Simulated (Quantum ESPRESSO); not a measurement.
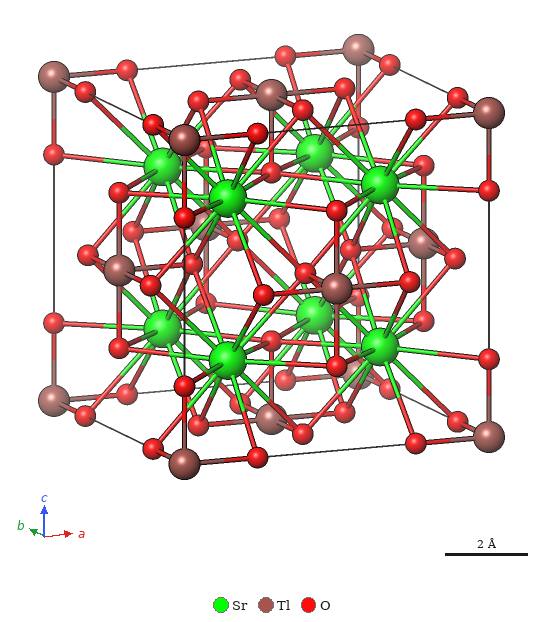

Fig. 1: The input geometry (ball-and-stick view of the cell 4 times as large as that of the calculation, set on its symmetry axes, seen slightly off an axis). An atom can appear more than once, as a periodic image.

# Sr2TlO6: relaxation of cell and atoms (part 1 of 2)

- system: Sr2TlO6 (9 atoms in the cell)
- method: Kohn-Sham DFT of a periodic cell, OLYP with D3, GBRV 1.5 LDA, no spin polarisation (Quantum ESPRESSO 7.5)

The structure was made by swapping elements on the sites of another compound; it need not be a known phase.

**What the program printed**
```
This program is part of the open-source Quantum ESPRESSO suite
     for quantum simulation of materials; please cite
         "P. Giannozzi et al., J. Phys.:Condens. Matter 21 395502 (2009);
         "P. Giannozzi et al., J. Phys.:Condens. Matter 29 465901 (2017);
         "P. Giannozzi et al., J. Chem. Phys. 152 154105 (2020);
          URL
     in publications or presentations arising from this work. More details at

     Message from routine set_dft_from_name:
     OPTX untested! please test
     Message from routine set_dft_from_name:
     OPTX untested! please test

     IMPORTANT: XC functional enforced from input :
     Exchange-correlation= OLYP
                           (   0   3   6   3   0   0   0)
     Any further DFT definition will be discarded
     Please, verify this is what you really want

     Message from routine setup:
     using ibrav=0 with symmetry is DISCOURAGED, use correct ibrav instead

     G-vector sticks info
     --------------------
     sticks:   dense  smooth     PW     G-vecs:    dense   smooth      PW
     Sum        2905    1459    409               103379    36613    5329

     Using Slab Decomposition

     bravais-lattice index     =            0
     lattice parameter (alat)  =      10.8210  a.u.
     unit-cell volume          =     895.9641 (a.u.)^3
     number of atoms/cell      =            9
     number of atomic types    =            3
     number of electrons       =        69.00
     number of Kohn-Sham states=           46
     kinetic-energy cutoff     =      45.0000  Ry
     charge density cutoff     =     360.0000  Ry
     scf convergence threshold =      1.8E-09
     mixing beta               =       0.5000
     number of iterations used =            8  plain     mixing
     energy convergence thresh.=      1.0E-05
     force convergence thresh. =      4.0E-04
     press convergence thresh. =      3.0E-01
     Exchange-correlation= OLYP
                           (   0   3   6   3   0   0   0)
     nstep                     =           40

     celldm(1)=  10.821028  celldm(2)=   0.000000  celldm(3)=   0.000000
     celldm(4)=   0.000000  celldm(5)=   0.000000  celldm(6)=   0.000000

     crystal axes: (cart. coord. in units of alat)
               a(1) = (   0.000000   0.707107   0.707107 )
               a(2) = (   0.707107   0.000000   0.707107 )
               a(3) = (   0.707107   0.707107   0.000000 )

     reciprocal axes: (cart. coord. in units 2 pi/alat)
               b(1) = ( -0.707107  0.707107  0.707107 )
               b(2) = (  0.707107 -0.707107  0.707107 )
               b(3) = (  0.707107  0.707107 -0.707107 )

     PseudoPot. # 1 for Sr read from file:
     sr_lda_v1.uspp.F.UPF
     Pseudo is Ultrasoft + core correction, Zval = 10.0
     Generated by new atomic code, or converted to UPF format
     Using radial grid of  883 points,  6 beta functions with:
                l(1) =   0
                l(2) =   0
                l(3) =   1
                l(4) =   1
                l(5) =   2
                l(6) =   2
     Q(r) pseudized with  6 coefficients,  rinner =    1.400   1.400   1.400
                                                       1.400   1.400

     PseudoPot. # 2 for Tl read from file:
     tl_lda_v1.2.uspp.F.UPF
     Pseudo is Ultrasoft + core correction, Zval = 13.0
     Generated by new atomic code, or converted to UPF format
     Using radial grid of  899 points,  6 beta functions with:
                l(1) =   0
                l(2) =   0
                l(3) =   1
                l(4) =   1
                l(5) =   2
                l(6) =   2
     Q(r) pseudized with  6 coefficients,  rinner =    1.100   1.100   1.100
                                                       1.100   1.100

     PseudoPot. # 3 for O  read from file:
     o_lda_v1.2.uspp.F.UPF
     Pseudo is Ultrasoft + core correction, Zval =  6.0
     Generated by new atomic code, or converted to UPF format
     Using radial grid of  737 points,  5 beta functions with:
                l(1) =   0
                l(2) =   0
                l(3) =   1
                l(4) =   1
                l(5) =   2
     Q(r) pseudized with  8 coefficients,  rinner =    0.900   0.900   0.900
                                                       0.900   0.900

     atomic species   valence    mass     pseudopotential
     Sr               10.00    87.62000     Sr( 1.00)
     Tl               13.00   204.38000     Tl( 1.00)
     O                 6.00    15.99900     O ( 1.00)

     48 Sym. Ops., with inversion, found

   Cartesian axes

     site n.     atom                  positions (alat units)
         1        Sr     tau(   1) = (   0.3535534   0.3535534   0.3535534  )
         2        Sr     tau(   2) = (   1.0606602   1.0606602   1.0606602  )
         3        Tl     tau(   3) = (   0.0000000   0.0000000   0.0000000  )
         4        O      tau(   4) = (   0.3394112   0.7071068   0.7071068  )
         5        O      tau(   5) = (   0.7071068   0.3394112   0.7071068  )
         6        O      tau(   6) = (   1.0748023   0.7071068   0.7071068  )
         7        O      tau(   7) = (   0.7071068   1.0748023   0.7071068  )
         8        O      tau(   8) = (   0.7071068   0.7071068   0.3394112  )
         9        O      tau(   9) = (   0.7071068   0.7071068   1.0748023  )

     --------------------------------------------
     DFT-D3 Dispersion Correction (3-body terms):
     --------------------------------------------
       Reference C6 values for interpolation:

         atom   Coordination number   C6
         O          0.000            31.01
         O          0.993            25.63
         O          1.989            20.74
         Sr         0.000          6762.73
         Sr         0.980          4625.32
         Sr         1.914           983.49
         Tl         0.000          1584.48
         Tl         0.927          1557.24
         Tl         1.930           975.48
         Tl         2.942           779.21

       Values used:

         atom   Coordination number  R0_AB[au]  C6      C8
         Sr        18.081            4.230    983.49 221986.18
         Sr        18.081            4.230    983.49 221986.18
         Tl        13.166            4.075    779.21 142142.15
         O          4.061            2.345     20.74    418.58
         O          4.061            2.345     20.74    418.58
         O          4.061            2.345     20.74    418.58
         O          4.061            2.345     20.74    418.58
         O          4.061            2.345     20.74    418.58
         O          4.061            2.345     20.74    418.58

         Molecular C6 ( Ry / a.u.^6 ) =     13304.82

     number of k points=     4  Methfessel-Paxton smearing, width (Ry)=  0.0037
                       cart. coord. in units 2pi/alat
        k(    1) = (   0.0000000   0.0000000   0.0000000), wk =   0.0740741
        k(    2) = (   0.2357023   0.2357023  -0.2357023), wk =   0.5925926
        k(    3) = (   0.4714045   0.0000000  -0.0000000), wk =   0.4444444
        k(    4) = (  -0.0000000  -0.4714045   0.4714045), wk =   0.8888889

     Dense  grid:   103379 G-vectors     FFT dimensions: (  72,  72,  72)

     Smooth grid:    36613 G-vectors     FFT dimensions: (  48,  48,  48)

     Check: negative core charge=   -0.000002

     Initial potential from superposition of free atoms

     starting charge      68.9425, renormalised to      69.0000

     negative rho (up, down):  1.749E-01 0.000E+00
     Starting wfcs are   59 randomized atomic wfcs

     Self-consistent Calculation

     iteration #  1     ecut=    45.00 Ry     beta= 0.50
     Davidson diagonalization with overlap
     ethr =  1.00E-02,  avg # of iterations =  2.0

     negative rho (up, down):  1.788E-01 0.000E+00

     total energy              =    -481.09100279 Ry
     estimated scf accuracy    <       2.76665680 Ry

     iteration #  2     ecut=    45.00 Ry     beta= 0.50
     Davidson diagonalization with overlap
     ethr =  4.01E-03,  avg # of iterations =  2.0

     negative rho (up, down):  1.835E-01 0.000E+00

     total energy              =    -481.99667157 Ry
     estimated scf accuracy    <       0.94248824 Ry

     iteration #  3     ecut=    45.00 Ry     beta= 0.50
     Davidson diagonalization with overlap
     ethr =  1.37E-03,  avg # of iterations =  2.0

     negative rho (up, down):  1.882E-01 0.000E+00

     total energy              =    -482.13086158 Ry
     estimated scf accuracy    <       0.03114688 Ry

     iteration #  4     ecut=    45.00 Ry     beta= 0.50
     Davidson diagonalization with overlap
     ethr =  4.51E-05,  avg # of iterations =  7.5

     negative rho (up, down):  1.896E-01 0.000E+00

     total energy              =    -482.13725256 Ry
     estimated scf accuracy    <       0.00647665 Ry

     iteration #  5     ecut=    45.00 Ry     beta= 0.50
     Davidson diagonalization with overlap
     ethr =  9.39E-06,  avg # of iterations =  2.8

     negative rho (up, down):  1.896E-01 0.000E+00

     total energy              =    -482.13885309 Ry
     estimated scf accuracy    <       0.00035790 Ry

     iteration #  6     ecut=    45.00 Ry     beta= 0.50
     Davidson diagonalization with overlap
     ethr =  5.19E-07,  avg # of iterations =  7.0

     negative rho (up, down):  1.895E-01 0.000E+00

     total energy              =    -482.13900145 Ry
     estimated scf accuracy    <       0.00002018 Ry

     iteration #  7     ecut=    45.00 Ry     beta= 0.50
     Davidson diagonalization with overlap
     ethr =  2.92E-08,  avg # of iterations =  3.8

     negative rho (up, down):  1.894E-01 0.000E+00

     total energy              =    -482.13901771 Ry
     estimated scf accuracy    <       0.00000249 Ry

     iteration #  8     ecut=    45.00 Ry     beta= 0.50
     Davidson diagonalization with overlap
     ethr =  3.61E-09,  avg # of iterations =  3.2

     negative rho (up, down):  1.894E-01 0.000E+00

     total energy              =    -482.13901973 Ry
     estimated scf accuracy    <       0.00000007 Ry

     iteration #  9     ecut=    45.00 Ry     beta= 0.50
     Davidson diagonalization with overlap
     ethr =  9.54E-11,  avg # of iterations =  4.8

     negative rho (up, down):  1.894E-01 0.000E+00

     total energy              =    -482.13901984 Ry
     estimated scf accuracy    <       0.00000014 Ry

     iteration # 10     ecut=    45.00 Ry     beta= 0.50
     Davidson diagonalization with overlap
     ethr =  9.54E-11,  avg # of iterations =  3.0

     negative rho (up, down):  1.894E-01 0.000E+00

     total energy              =    -482.13901989 Ry
     estimated scf accuracy    <       0.00000003 Ry

[... 64 further cycles ...]
     iteration #  8     ecut=    45.00 Ry     beta= 0.50
     Davidson diagonalization with overlap
     ethr =  3.04E-09,  avg # of iterations =  3.0

     negative rho (up, down):  1.896E-01 0.000E+00

     total energy              =    -482.15917040 Ry
     estimated scf accuracy    <       0.00000007 Ry

     iteration #  9     ecut=    45.00 Ry     beta= 0.50
     Davidson diagonalization with overlap
     ethr =  1.08E-10,  avg # of iterations =  5.5

     negative rho (up, down):  1.896E-01 0.000E+00

     total energy              =    -482.15917056 Ry
     estimated scf accuracy    <       0.00000010 Ry

     iteration # 10     ecut=    45.00 Ry     beta= 0.50
     Davidson diagonalization with overlap
     ethr =  1.08E-10,  avg # of iterations =  2.0

     negative rho (up, down):  1.896E-01 0.000E+00

     total energy              =    -482.15917060 Ry
     estimated scf accuracy    <          7.3E-09 Ry

     iteration # 11     ecut=    45.00 Ry     beta= 0.50
     Davidson diagonalization with overlap
     ethr =  1.06E-11,  avg # of iterations =  2.0

     negative rho (up, down):  1.896E-01 0.000E+00

     total energy              =    -482.15917699 Ry
     estimated scf accuracy    <          2.2E-10 Ry

     iteration # 12     ecut=    45.00 Ry     beta= 0.50
     Davidson diagonalization with overlap
     ethr =  3.19E-13,  avg # of iterations =  4.2

     negative rho (up, down):  1.896E-01 0.000E+00

     total energy              =    -482.15917700 Ry
     estimated scf accuracy    <          1.6E-10 Ry
```

Run time: the OLYP+D3 cell relaxation behind this (9 atoms in its input) took 3.6 min of wall time on one thread of AMD EPYC 9R45 (Zen 5). The command was `OMP_NUM_THREADS=1 pw.x -in pw.in > pw.out`. The host was shared, so the time is rough.
